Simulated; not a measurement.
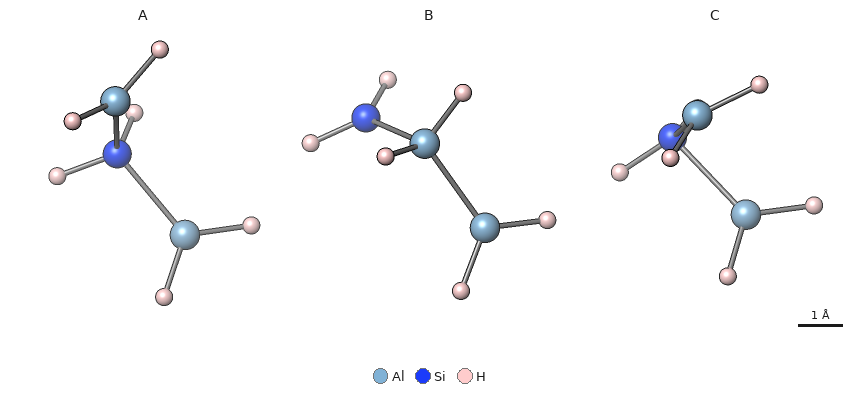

3 geometries from one relaxation of Al₂SiH₆, in shuffled order. Style: ball-and-stick. Shown from a free direction.

All numbers below come from RKS PBE-D4/def2-SVP. Set-up: force threshold 0.03 eV/Å; at most 250 steps.

**Put them in the order of the run, from the start to the converged end.**

B, C, A. They are steps 0, 6, 12, at +48.5 kcal/mol, +7.55 kcal/mol relative to the last. After 12 geometry steps the energy has fallen by 48.5 kcal/mol. Largest force component: 2.4 eV/Å at the start, 0.013 eV/Å at the end. The largest moves after the best rigid fit, 1.26 Å, are those of Si and Al atoms. Largest moves by element: Si 1.26 Å, Al 1.26 Å, H 1.18 Å. Among the contacts that change: Al–Al 2.442 → 4.060 Å, Al–Si 4.035 → 2.449 Å, H–Si 1.420 → 1.513 Å, Al–H 1.520 → 1.604 Å. New bonds form: Al–Si (4.03 → 2.45 Å). Bonds break: Al–Al (2.44 → 4.06 Å). Among the angles between lasting bonds that change: H–Al–H 107.9° → 119.4°, H–Si–H 119.2° → 107.9°, Al–Si–H 120.4° → 109.2°. The run took 18 s on 2 threads of Arm Neoverse V1, with other jobs on the host.
